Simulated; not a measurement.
**1T-SnSeTe bilayer (AA) in a perpendicular field**

What dipole does a perpendicular field induce in the 1T-SnSeTe bilayer (AA)? A positive field points along +c.

Calculated with an electronic-structure code; plane-wave DFT, PBE-D3(BJ), built-in PAW, in the first sound run; inputs show where later runs differ.

## Step 1: Starting point

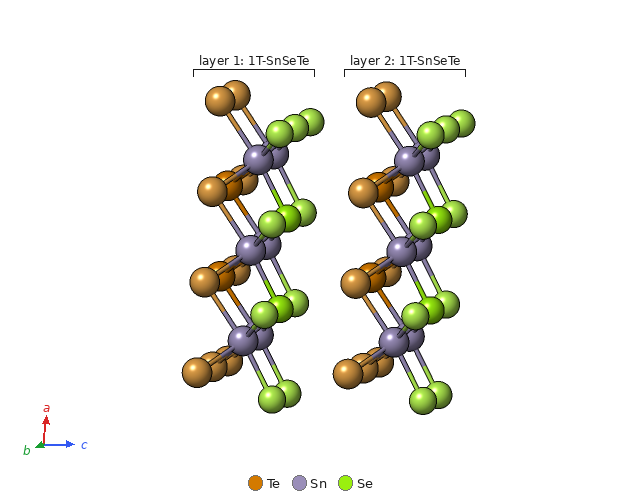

Start, viewed from the side, with the c axis across the page; tellurium orange, tin purple, selenium green. 2×1×1 cells are drawn. Some periodic images of atoms are drawn too.

The cell holds 6 atoms: 2 Te, 2 Sn and 2 Se. Cell: a = 3.827 Å, b = 3.827 Å, c = 47.641 Å, α = 90.0°, β = 90.0°, γ = 120.0°. Regions: layer 1: 1T-SnSeTe, 3 atoms (1 Te, 1 Sn and 1 Se); layer 2: 1T-SnSeTe, 3 atoms (1 Te, 1 Sn and 1 Se). Vacuum lies along c.

## Step 2: Relaxing the slab

The starting cell is a guess, so the in-plane lattice and the atoms are relaxed first, with the slab cut off from its images along the normal.

input.yaml

```yaml
crystal:
  lattice:
    - [3.8272765, 0.0, 0.0]
    - [-1.91363825, 3.3145186763, 0.0]
    - [0.0, 0.0, 47.641175644]
  atoms:
    - { symbol: Te, position: [0.6666666667, 0.3333333333, 0.4124583353] }
    - { symbol: Sn, position: [0.0, 0.0, 0.4432011229] }
    - { symbol: Se, position: [0.3333333333, 0.6666666667, 0.4664156063] }
    - { symbol: Te, position: [0.6666666667, 0.3333333333, 0.5335843937] }
    - { symbol: Sn, position: [0.0, 0.0, 0.5643271813] }
    - { symbol: Se, position: [0.3333333333, 0.6666666667, 0.5875416647] }
  periodic: [true, true, false]
kpoints:
  mp_grid: { grid: [12, 12, 1] }
hamiltonian:
  xc: pbe
  dispersion: d3bj
scf:
  occupations: { method: fermi_dirac, width: 0.05 }
  convergence: { dr2_threshold: 1.0e-09 }
relax:
  f_tol: 0.004
  max_steps: 90
  cell: {}
output:
  write_potential: true
  write_density: true
  volumetric_format: npy
```

Run with:

```bash
$ dft run input.yaml --threads 4 --pin off --max-ram 12288MiB --backend cpu --events-out ev --progress --plain --runs-dir out
```

Numbers of over 12 decimals in the logs are rounded to 6 here.

The program printed:

```text
Warning: relax.cell: scf.convergence.dr2_threshold = 1e-9 eV is looser than the 1.78359772765e-10 eV advised for a relaxation that steers and ends on the stress (1e-10 eV for each atom of the cell: 6, times the square of relax.cell.stress_2d_tol = 0.05 N/m over 18.3 Å (the atoms' height at the walk's start and 5 Å past either face), 2.726e-2 GPa, over a crystal's default 0.05). What an SCF threshold leaves in a stress goes as its square root, and in the free energy as the threshold itself, and one threshold admits the most on a small cell: [figures from the program's tests cut] Set scf.convergence.dr2_threshold to 1.78359772765e-10 eV or tighter. [rest of the remark cut]
Engine: dft, x86_64-unknown-linux-gnu
Pseudopotentials: kind: paw
Pseudopotential: Te, paw, valence charge 16, recommended cutoff 420 eV (normal), Te.paw
Pseudopotential: Sn, paw, valence charge 14, recommended cutoff 420 eV (normal), Sn.paw
Pseudopotential: Se, paw, valence charge 16, recommended cutoff 420 eV (normal), Se.paw
Functional definition: PBE
  parameter kappa = 0.804
  parameter beta = 0.066725
  exchange = pbe_x(kappa = kappa, mu = beta*pi^2/3)
  correlation = pbe_c(beta = beta)
Crystal: 6 atoms, lattice volume = 604.356 Å³
Basis set: ecut = 420 eV, 11799 PW (Γ), exchange–correlation on 54×54×640 points (8 copies of the dense FFT grid, shifted against one another)
Bands: 56, of which v1, the nominal top of the filled ones, is band 46 counted from 1 (45 counted from 0)
Symmetry: 6 space group operations
Space group: P3m1 (ITA 156), of the structure as read, at distance tolerance 8.5e-5 Å
k-points: 19 of 144 (time reversal used)
Non-local potential: Te, projectors of the file, l = 0: 2, l = 1: 2, l = 2: 2, l = 3: 2
Non-local potential: Sn, projectors of the file, l = 0: 2, l = 1: 2, l = 2: 2, l = 3: 2
Non-local potential: Se, projectors of the file, l = 0: 2, l = 1: 2, l = 2: 3, l = 3: 1
PAW form: soft (Blöchl's): semilocal exchange-correlation on the pseudo side does not see the compensation charge
PAW one-centre angular grid: Te, 590 points (default); XC on 64 Gauss nodes
PAW one-centre angular grid: Sn, 590 points (default); XC on 64 Gauss nodes
PAW one-centre angular grid: Se, 590 points (default); XC on 64 Gauss nodes
Initial density: superposition of atomic densities (neutral atoms: chi_scale 0, normalization atom), corrected by the library's trained network
Initial wavefunctions: pseudopotential atomic-orbital guess
Functional: x = pbe(κ = 0.804, μ = 0.219515), c = pbe(β = 0.066725)
SCF iter   1: F=—  HF=-36944.826855 eV  |F-HF|=—  |Δ(HF+E_count)|=         —  Δρ=1.79e-3  dr2=7.79e-2  ethr=1.77e-3  ⟨swp⟩=16.2  Hψ=7043  notcnv=0  defer=29
preconditioner: auto → LDOS  [insulator: Δε(μ)=0.337 eV  Ē_g=10.364 eV  σ=0.050 eV  W_gap=0.91  n_scr=84 (ndim 8)  ℏωp=8.5 eV  f_vac=0.745  D(μ)=0.15/eV (n_scr^D=2)  ε∞_Penn≈1.7  β→1.0]
SCF iter   2: F=—  HF=-36944.834362 eV  |F-HF|=—  |Δ(HF+E_count)|=   7.51e-3  Δρ=1.36e-3  dr2=8.99e-2  ethr=8.47e-5  ⟨swp⟩=5.1  Hψ=2955  notcnv=0  defer=62
SCF iter   3: F=—  HF=-36944.822027 eV  |F-HF|=—  |Δ(HF+E_count)|=   1.23e-2  Δρ=5.85e-4  dr2=1.70e-2  ethr=8.47e-5  ⟨swp⟩=4.0  Hψ=2064  notcnv=0  defer=62
SCF iter   4: F=—  HF=-36944.819568 eV  |F-HF|=—  |Δ(HF+E_count)|=   2.46e-3  Δρ=1.57e-4  dr2=1.32e-3  ethr=1.85e-5  ⟨swp⟩=3.0  Hψ=2002  notcnv=0  defer=62
SCF iter   5: F=—  HF=-36944.819450 eV  |F-HF|=—  |Δ(HF+E_count)|=   1.18e-4  Δρ=5.52e-5  dr2=2.56e-4  ethr=1.43e-6  ⟨swp⟩=3.0  Hψ=1722  notcnv=0  defer=62
SCF iter   6: F=—  HF=-36944.819423 eV  |F-HF|=—  |Δ(HF+E_count)|=   2.75e-5  Δρ=3.75e-5  dr2=4.47e-5  ethr=2.78e-7  ⟨swp⟩=3.1  Hψ=1863  notcnv=0  defer=62
SCF iter   7: F=—  HF=-36944.819390 eV  |F-HF|=—  |Δ(HF+E_count)|=   3.23e-5  Δρ=1.43e-5  dr2=3.48e-6  ethr=4.86e-8  ⟨swp⟩=2.7  Hψ=1550  notcnv=0  defer=62
SCF iter   8: F=—  HF=-36944.819443 eV  |F-HF|=—  |Δ(HF+E_count)|=   5.25e-5  Δρ=5.01e-6  dr2=5.32e-7  ethr=3.78e-9  ⟨swp⟩=3.1  Hψ=2098  notcnv=0  defer=62
SCF iter   9: F=—  HF=-36944.819443 eV  |F-HF|=—  |Δ(HF+E_count)|=   2.30e-8  Δρ=1.94e-6  dr2=3.85e-8  ethr=5.78e-10  ⟨swp⟩=3.7  Hψ=2277  notcnv=0  defer=62
SCF iter  10: F=—  HF=-36944.819443 eV  |F-HF|=—  |Δ(HF+E_count)|=   1.43e-9  Δρ=5.40e-7  dr2=2.55e-9  ethr=4.19e-11  ⟨swp⟩=2.9  Hψ=1972  notcnv=0  defer=62
SCF iter  11: F=-36944.819443 eV  HF=-36944.819443 eV  |F-HF|=2.00e-9  |Δ(HF+E_count)|=   5.39e-9  Δρ=1.73e-7  dr2=2.80e-10  ethr=1.09e-12  ⟨swp⟩=12.9  Hψ=7871  notcnv=0
SCF 1 converged in 11 iterations: F = -36944.819443 eV  dr2 = 2.80e-10
  greatest PAW one-centre occupation: 1.000 electrons in one spin orbital (limit 2), on the Se atom at site 2 (counted from 0), in its partial waves of l = 2
relax step   1: F+E_penalty+E_count = -36944.81944273 eV  Δ(F+E_penalty+E_count) = +0.000e0 eV  max|allowed force component| = 5.372e0 eV/Å  Δτ_max = 0.0000 Å  P = +35.077 N/m  Ω = 604.356 Å³  fix = [c, alpha, beta]  reactions: c +0.000 N/m  (11 SCF iters, accepted)
Crystal: 6 atoms, lattice volume = 620.679 Å³
Basis set: ecut = 420 eV, 12291 PW (Γ), exchange–correlation on 54×54×640 points (8 copies of the dense FFT grid, shifted against one another)
Initial density: handed on by an earlier stage of this run
Initial wavefunctions: those handed on with the density
iter 1 solved again at ethr=1.87e-4 eV; its pass at ethr=3.10e-3 eV (dr2=1.72e-1 eV) is discarded
SCF iter   1: F=—  HF=-36948.243838 eV  |F-HF|=—  |Δ(HF+E_count)|=         —  Δρ=4.63e-3  dr2=1.71e-1  ethr=1.87e-4  ⟨swp⟩=4.6  Hψ=6629  notcnv=0
preconditioner: auto → LDOS  [insulator: Δε(μ)=0.311 eV  Ē_g=9.768 eV  σ=0.050 eV  W_gap=0.89  n_scr=96 (ndim 8)  ℏωp=8.4 eV  f_vac=0.738  D(μ)=0.24/eV (n_scr^D=4)  ε∞_Penn≈1.7  β→1.0]
SCF iter   2: F=—  HF=-36948.258311 eV  |F-HF|=—  |Δ(HF+E_count)|=   1.45e-2  Δρ=2.60e-3  dr2=3.40e-1  ethr=1.86e-4  ⟨swp⟩=6.6  Hψ=3029  notcnv=0  defer=3
SCF iter   3: F=—  HF=-36948.215442 eV  |F-HF|=—  |Δ(HF+E_count)|=   4.29e-2  Δρ=8.07e-4  dr2=1.98e-2  ethr=1.86e-4  ⟨swp⟩=5.0  Hψ=2272  notcnv=0  defer=25
SCF iter   4: F=—  HF=-36948.212825 eV  |F-HF|=—  |Δ(HF+E_count)|=   2.62e-3  Δρ=2.41e-4  dr2=1.50e-3  ethr=2.16e-5  ⟨swp⟩=2.9  Hψ=2009  notcnv=0  defer=41
SCF iter   5: F=—  HF=-36948.212641 eV  |F-HF|=—  |Δ(HF+E_count)|=   1.84e-4  Δρ=1.05e-4  dr2=1.81e-4  ethr=1.64e-6  ⟨swp⟩=2.8  Hψ=1806  notcnv=0  defer=41
SCF iter   6: F=—  HF=-36948.212622 eV  |F-HF|=—  |Δ(HF+E_count)|=   1.94e-5  Δρ=4.18e-5  dr2=6.52e-5  ethr=1.97e-7  ⟨swp⟩=3.2  Hψ=1974  notcnv=0  defer=41
[...]
relax step   5: F+E_penalty+E_count = -36949.51177801 eV  Δ(F+E_penalty+E_count) = -1.488e-2 eV  max|allowed force component| = 9.643e-2 eV/Å  Δτ_max = 0.0518 Å  P = +0.245 N/m  Ω = 645.481 Å³  energy of the carried Pulay correction = -3.930e-3 eV  fix = [c, alpha, beta]  reactions: c +0.000 N/m  (9 SCF iters, accepted)
[...]
relax step   6: F+E_penalty+E_count = -36949.51267214 eV  Δ(F+E_penalty+E_count) = -8.941e-4 eV  max|allowed force component| = 3.145e-2 eV/Å  Δτ_max = 0.0110 Å  P = -0.017 N/m  Ω = 646.621 Å³  energy of the carried Pulay correction = -4.035e-3 eV  fix = [c, alpha, beta]  reactions: c -0.000 N/m  (8 SCF iters, accepted)
[...]
relax step   7: F+E_penalty+E_count = -36949.51274386 eV  Δ(F+E_penalty+E_count) = -7.171e-5 eV  max|allowed force component| = 8.150e-3 eV/Å  Δτ_max = 0.0052 Å  P = -0.009 N/m  Ω = 646.447 Å³  energy of the carried Pulay correction = -4.019e-3 eV  fix = [c, alpha, beta]  reactions: c -0.000 N/m  (7 SCF iters, accepted)
[...]
relax step   8: F+E_penalty+E_count = -36949.51277991 eV  Δ(F+E_penalty+E_count) = -3.605e-5 eV  max|allowed force component| = 4.669e-3 eV/Å  Δτ_max = 0.0039 Å  P = -0.013 N/m  Ω = 646.368 Å³  energy of the carried Pulay correction = -4.012e-3 eV  fix = [c, alpha, beta]  reactions: c -0.000 N/m  (7 SCF iters, accepted)
[...]
relax step   9: F+E_penalty+E_count = -36949.51281019 eV  Δ(F+E_penalty+E_count) = -3.028e-5 eV  max|allowed force component| = 2.711e-3 eV/Å  Δτ_max = 0.0034 Å  P = -0.006 N/m  Ω = 646.155 Å³  energy of the carried Pulay correction = -3.992e-3 eV  fix = [c, alpha, beta]  reactions: c -0.000 N/m  (6 SCF iters, accepted)
Initial wavefunctions: pseudopotential atomic-orbital guess (no wavefunctions were taken with the density)
iter 1 solved again at ethr=2.25e-6 eV; its pass at ethr=3.10e-3 eV (dr2=2.07e-3 eV) is discarded
SCF iter   1: F=—  HF=-36949.498257 eV  |F-HF|=—  |Δ(HF+E_count)|=         —  Δρ=2.99e-4  dr2=1.62e-5  ethr=2.25e-6  ⟨swp⟩=4.6  Hψ=9328  notcnv=0
eigensolver tolerance schedule: the retry pair's looser diagonalisation over-reported the residual by 127.05 of it (diagonalisation noise at 0.10 of the residual, at the tolerance the schedule requests for it); recorded, not acted on — ethr = c·dr2/N_el stays at c = 1.0e-1
preconditioner: auto → LDOS  [metal: Δε(μ)=0.068 eV  Ē_g=8.981 eV  σ=0.050 eV  W_gap=0.32  n_scr=94 (ndim 8)  ℏωp=8.3 eV  f_vac=0.721  D(μ)=1.68/eV (n_scr^D=10)  β→1.0]
SCF iter   2: F=—  HF=-36949.515175 eV  |F-HF|=—  |Δ(HF+E_count)|=   1.69e-2  Δρ=1.47e-5  dr2=9.57e-6  ethr=1.76e-8  ⟨swp⟩=4.9  Hψ=3374  notcnv=0  defer=2
SCF iter   3: F=—  HF=-36949.515119 eV  |F-HF|=—  |Δ(HF+E_count)|=   5.57e-5  Δρ=1.20e-5  dr2=3.22e-6  ethr=1.04e-8  ⟨swp⟩=3.1  Hψ=2110  notcnv=0  defer=2
SCF iter   4: F=—  HF=-36949.515218 eV  |F-HF|=—  |Δ(HF+E_count)|=   9.93e-5  Δρ=3.00e-6  dr2=7.30e-8  ethr=3.50e-9  ⟨swp⟩=2.3  Hψ=1360  notcnv=0  defer=3
SCF iter   5: F=—  HF=-36949.515221 eV  |F-HF|=—  |Δ(HF+E_count)|=   2.72e-6  Δρ=1.39e-6  dr2=4.16e-8  ethr=7.93e-11  ⟨swp⟩=3.3  Hψ=2279  notcnv=0  defer=3
SCF iter   6: F=—  HF=-36949.515221 eV  |F-HF|=—  |Δ(HF+E_count)|=   3.72e-7  Δρ=4.32e-7  dr2=3.61e-9  ethr=4.52e-11  ⟨swp⟩=3.3  Hψ=1826  notcnv=0  defer=3
SCF iter   7: F=-36949.515221 eV  HF=-36949.515221 eV  |F-HF|=1.48e-8  |Δ(HF+E_count)|=   6.87e-8  Δρ=1.20e-7  dr2=2.61e-10  ethr=1.09e-12  ⟨swp⟩=17.6  Hψ=8163  notcnv=0
SCF 10 converged in 7 iterations: F = -36949.515221 eV  dr2 = 2.61e-10
relax step  10: F+E_penalty+E_count = -36949.51522143 eV  Δ(F+E_penalty+E_count) = -2.411e-3 eV  max|allowed force component| = 2.901e-3 eV/Å  Δτ_max = 0.0000 Å  P = -0.039 N/m  Ω = 646.155 Å³  fix = [c, alpha, beta]  reactions: c -0.000 N/m  stress off target by 3.87e-2 N/m on what of the cell is left free  SCF on the basis re-selected at this cell (its energy is not comparable with the rows above)  (7 SCF iters)
basis re-selected at this cell: Δ(F+E_penalty+E_count) = -2.411e-3 eV, ΔP = -0.033 N/m vs the last step (what re-selecting the basis moved, of the pressure what is left beyond the Pulay correction that the steps carried, after the strain that the cell walked since its last selection, with what the two solves' SCF thresholds leave and, on support functions, any second-order correction that the steps lacked; it is no m [...]
WARN: The output density's exchange-correlation potential varies sharply where the density is thin. Do not read a vacuum level from v_tot or v_xc, or from such a field of the output density. On a cell that repeats whose density bears no net charge and no dipole along the vacuum's axis use v_es (v_loc + v_h of the components); under efield.dipole_correction with no amplitude use v_es + v_field, which holds any externa [...]
SCF converged after 7 iterations
Free energy (F): -36949.515221 eV
Harris-Foulkes:  -36949.515221 eV  (|F-HF|=1.48e-8)
Internal energy: -36949.500879 eV  (E = F + TS)
E sigma→0 (E₀):  -36949.508050 eV
Entropy (-TS):   -0.014343 eV (-2.390 meV/atom)
Fermi energy:    -5.144700 eV
--- Per-component energies (eV) ---
  E_band       = -2751.762802
  E_kinetic    = 971.293228
  E_local      = -458356.695571  (includes V_loc(G=0)·N_el)
  E_nonlocal   = -1874.073051
  E_hartree    = 229072.664708
  E_xc         = -1219.314982
  E_vxc        = -593.576149  (∫ρ·V_xc dr)
  E_paw        = -21427.190377  (= ΣΔE_a)
  E_vpaw       = -1044.039533  (= ΣTr[D̂ρ^β])
  E_aug_tail   = -0.001604  (compensation charges beyond the density's cutoff)
  E_ewald      = 215885.815611
  E_disp       = -1.998841  (pairwise vdW)
  E_smearing   = -0.014343  (= −TS)
  E_closure    = 0.000000  (closes the sum)
  Σ components = -36949.515221   (vs F -36949.515221, Δ=0.00e0)
--- Forces (eV/Å), atoms counted from 1 ---
  atom   1  Te     0.00000000     0.00000000    -0.00052709
  atom   2  Sn     0.00000000    -0.00000000     0.00290156
  atom   3  Se    -0.00000000    -0.00000000    -0.00250318
  atom   4  Te    -0.00000000    -0.00000000     0.00023372
  atom   5  Sn     0.00000000     0.00000000     0.00110185
  atom   6  Se     0.00000000    -0.00000000    -0.00120550
  max |Σ_I F_I| component: 1.36e-6 eV/Å
--- 2D stress c σ (N/m, compression-positive) ---
       -0.038735      -0.000000       0.000000
       -0.000000      -0.038735       0.000000
        0.000000       0.000000      -0.000000
  P = ½ c Tr σ = -0.0387 N/m
--- Band table (eV; the first three rows and the last of 19) ---
  k-point 0: bands = [... 42 lower, -5.1606, -5.1606, -5.0602, -5.0602, -4.7074, -3.7755, -2.4550, -2.1877, ... 6 higher]
  k-point 1: bands = [... 42 lower, -5.6862, -5.5619, -5.2256, -5.0930, -4.1812, -3.6686, -2.1690, -2.0095, ... 6 higher]
  k-point 2: bands = [... 42 lower, -6.6013, -5.7765, -5.4095, -5.1887, -4.0337, -3.6543, -2.2262, -1.7839, ... 6 higher]
  k-point 18: bands = [... 42 lower, -7.2014, -6.9031, -6.2338, -5.9524, -4.9386, -4.0554, -1.7362, -1.1766, ... 6 higher]
  the weakly bound empty levels are not read free of the cell's end (no_gap_told)
--- Relaxed structure (9 steps of the walk, 9 accepted, 1 SCFs on fresh bases) ---
  F+E_penalty+E_count = -36949.51522143 eV   max|allowed force component| = 2.901e-3 eV/Å   (the final SCF, on the basis selected at the relaxed cell)
  cell:  # Å, volume = 646.1553 Å³
    - [3.957418, 4.816198657904394e-18, 0]
    - [-1.978709, 3.427224, 0]
    - [0, 0, 47.641175644]
  atoms:
    - { symbol: Te, position: [0.666667, 0.333333, 0.399715] }
    - { symbol: Sn, position: [-2.326728254887515e-18, 0, 0.438150] }
    - { symbol: Se, position: [0.333333, 0.666667, 0.471310] }
    - { symbol: Te, position: [0.666667, 0.333333, 0.529378] }
    - { symbol: Sn, position: [1.7142649897620123e-18, 0, 0.568048] }
    - { symbol: Se, position: [0.333333, 0.666667, 0.600926] }
```

Elapsed: 2.4 min, on 4 threads of Intel Xeon Platinum 8375C at 2.90GHz (Ice Lake), shared host; peak memory 1.5 GiB.

Step by step:

| step | energy less that of the first step (eV) | largest force component (eV/Å) | volume (Å³) |
| --- | --- | --- | --- |
| 1 | 0.0000 | 5.3724 | 604.36 |
| 2 | -3.3933 | 2.9568 | 620.68 |
| 3 | -4.4742 | 0.8045 | 624.37 |
| 4 | -4.6775 | 0.2724 | 641.75 |
| 5 | -4.6923 | 0.0964 | 645.48 |
| 6 | -4.6932 | 0.0314 | 646.62 |
| 7 | -4.6933 | 0.0081 | 646.45 |
| 8 | -4.6933 | 0.0047 | 646.37 |
| 9 | -4.6934 | 0.0027 | 646.16 |
| 10* | -4.6958 | 0.0029 | 646.16 |

Relaxation steps marked * repeat the geometry before them on a plane-wave basis chosen anew for their cell, so energy and pressure can jump there.

The run keeps the 6 symmetry operations that it works with, so distortions that break them were not tested.

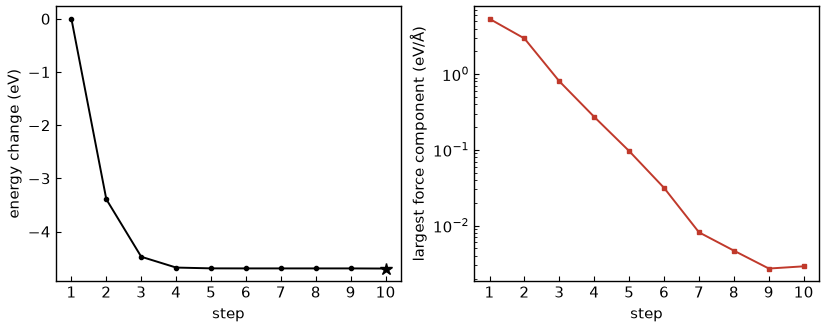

Energy and largest force along the relaxation. Stars mark steps on a basis chosen anew.

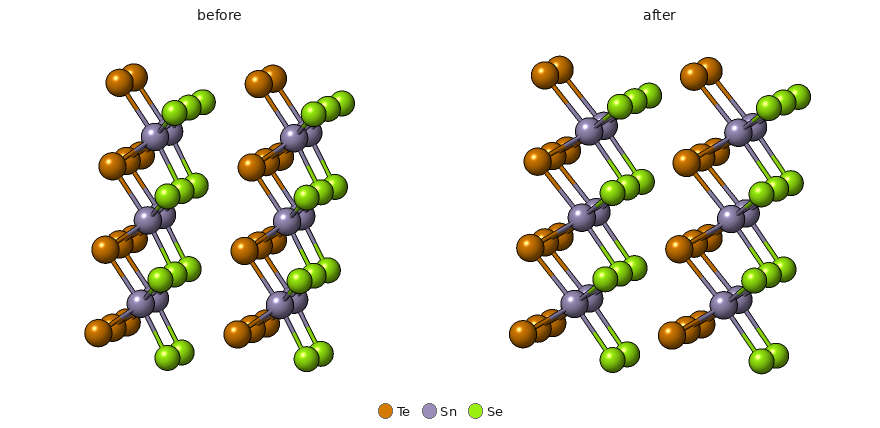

Before and after, at one scale.

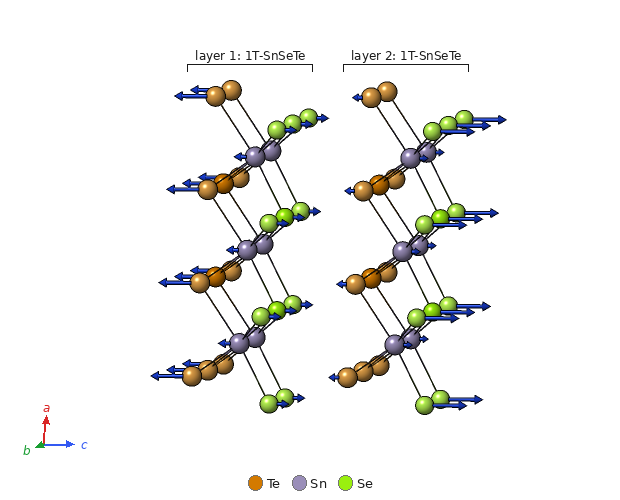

Displacements in the relaxation, exaggerated, measured against the changing cell; the longest in the cell stands for 0.64 Å. 2×1×1 cells are drawn. Some periodic images of atoms are drawn too.

| cell as run | before | after | change |
| --- | --- | --- | --- |
| a (Å) | 3.827 | 3.957 | +3.4 % |
| b (Å) | 3.827 | 3.957 | +3.4 % |

The atoms that moved most (Å, along periodic axes as changes of fractional coordinates times the final cell, across vacuum about the mean position):

| atom | dx | dy | dz | length |
| --- | --- | --- | --- | --- |
| Se6 | 0.000 | 0.000 | 0.638 | 0.638 |
| Te1 | 0.000 | 0.000 | -0.607 | 0.607 |
| Sn2 | 0.000 | 0.000 | -0.241 | 0.241 |
| Se3 | 0.000 | 0.000 | 0.233 | 0.233 |
| Te4 | 0.000 | 0.000 | -0.200 | 0.200 |
| Sn5 | 0.000 | 0.000 | 0.177 | 0.177 |

The relaxed structure:

```xyz
6
Lattice="3.9574 0.0000 0.0000 -1.9787 3.4272 0.0000 0.0000 0.0000 47.6412" Properties=species:S:1:pos:R:3
Te    1.9787    1.1424   19.0429
Sn    0.0000    0.0000   20.8740
Se    0.0000    2.2848   22.4538
Te    1.9787    1.1424   25.2202
Sn    0.0000    0.0000   27.0625
Se    0.0000    2.2848   28.6288
```

This step gave:

* energy at zero smearing: -36949.5081 eV

The lattice constant a goes from 3.827 to 3.957 Å.

(Part 1 of 4 ends here.)

[Logs are printed without paths, hosts, clocks, repeated set-up lines and the standing remarks that a program may print on its own settings, such as how far it seeks lower states.]

[Hosts, paths, dates, database ids (printed as entryN), source tags and the programs' standing remarks are cut or masked in the printed files.]

[Maps of the electrostatic potential energy from the program leave out the sawtooth potential of an applied field or a dipole correction, so their vacuum need not be flat; planar profiles and work functions include it.]
